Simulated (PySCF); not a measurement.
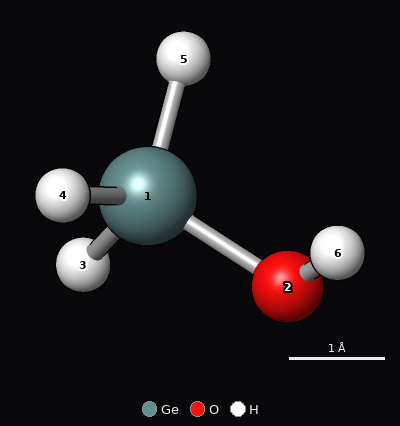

Fig. 1: The structure (ball-and-stick view, seen at a tilt; atoms are numbered from 1 in the order of the input). Sticks mark near contacts. Bond lengths as drawn: Ge–H 1.53 to 1.54 Å, Ge–O 1.78 Å and H–O 0.96 Å.

# GeH₄O: frequency calculation

The run: frequency calculation of GeH₄O. Method and program: RKS PBE0-D4/def2-TZVP, density fitting (PySCF 2.14.0).

The geometry comes from this level: PBE0-D4/def2-TZVP.

Input file:
```python
import json, numpy as np
from pyscf import gto, scf, dft, mp, cc
EV, BOHR = 27.211386245988, 0.529177210903
mol = gto.M(atom="""
Ge -0.885106 -0.214681 -0.660177
O -0.032441 -0.147233 0.904073
H 0.024158 -1.065774 -1.550705
H -2.268011 -0.870060 -0.476968
H -1.056978 1.208461 -1.226599
H -0.504922 0.368214 1.560788
""", basis="def2-tzvp", charge=0, spin=0, max_memory=8670, verbose=0)
def mean_field(mol, dm=None):
    mf = dft.RKS(mol, xc="pbe0").density_fit()
    mf.conv_tol = 1e-9; mf.grids.level = 4
    mf.kernel(dm0=dm)
    if not mf.converged: mf = mf.newton().run(mf.mo_coeff, mf.mo_occ)
    assert mf.converged
    return mf
def d4(mol):
    from pyscf.dispersion.dftd4 import DFTD4Dispersion
    real = gto.M(atom=[(mol.atom_pure_symbol(i), mol.atom_coord(i)) for i in range(6)], unit='B', charge=mol.charge, spin=None, basis='def2-svp', verbose=0)
    r = DFTD4Dispersion(real, xc="pbe0", atm=True).get_dispersion(grad=True); return r["energy"], r["gradient"]
def energy_and_gradient(mol, dm=None):
    mf = mean_field(mol, dm); e, g = d4(mol)
    return mf, (mf.e_tot + e) * EV, (mf.nuc_grad_method().kernel()[:6] + g) * EV / BOHR
out = {}
from pyscf.hessian import thermo
mf = mean_field(mol); n = mol.natm; h = mf.Hessian().kernel(); x0 = mol.atom_coords()
for i in range(n):
    for a in range(3):
        g = []
        for s in (1, -1):
            x = x0.copy(); x[i, a] += s * 0.005; g.append(d4(mol.set_geom_(x, unit='B', inplace=False))[1])
        h[i, :, a, :] += (g[0] - g[1]) / 0.01
for i in range(n): h[i, i] -= h[i].sum(0)  # translational sum rule: the analytic Hessian lacks the grid's response
w = thermo.harmonic_analysis(mol, h, imaginary_freq=False)['freq_wavenumber']; r = w[w > 0] * 1.239842e-4; T = [298.15, 498.15, 698.15, 898.15]
print("Vibrations: " + " ".join(f"{a:.2f}" for a in w) + f" cm⁻¹, zero-point energy {r.sum() / 2:.6f} eV")
A = [r.sum() / 2 + 8.617333e-5 * t * np.log(1 - np.exp(-r / 8.617333e-5 / t)).sum() for t in T]
out.update(energy=(mf.e_tot + d4(mol)[0]) * EV, converged=True, hessian=(h.transpose(0, 2, 1, 3).reshape(3 * n, -1) * EV / BOHR**2).round(5).tolist(), temperatures=T, free_energy=A)
out['s2'] = mf.spin_square()[0]; out['nelec'] = mol.nelec
print(f"Total energy {out['energy']:.6f} eV, <S^2> {out['s2']:.4f}")
json.dump(out, open("out.json", "w"), default=float)
```

Run on 4 threads of Intel Xeon, 31 GiB of memory available, shared host.

Run as:
```bash
OMP_NUM_THREADS=4 python run.py
```

The program's output:
```
Vibrations: 173.71 614.45 631.33 706.15 868.11 871.03 887.87 945.90 2137.73 2140.70 2193.66 3902.36 cm⁻¹, zero-point energy 0.996399 eV
Total energy -58622.242614 eV, <S^2> 0.0000
```

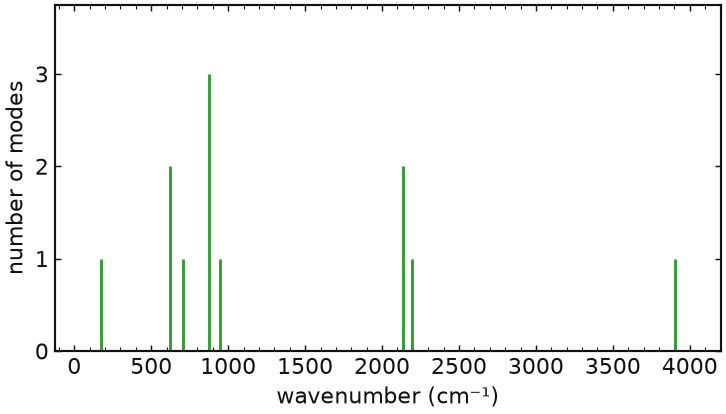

Fig. 2: Harmonic vibrational wavenumbers from the force constants; neighbouring modes closer than 17 cm⁻¹ are counted in one stick. 12 modes from 174 to 3902 cm⁻¹, none imaginary.

Key numbers:

- outcome: converged
- total energy: −58622.2426 eV
- wall time: 27 s (CPU time 88 s)
- peak memory: 1.4 GiB
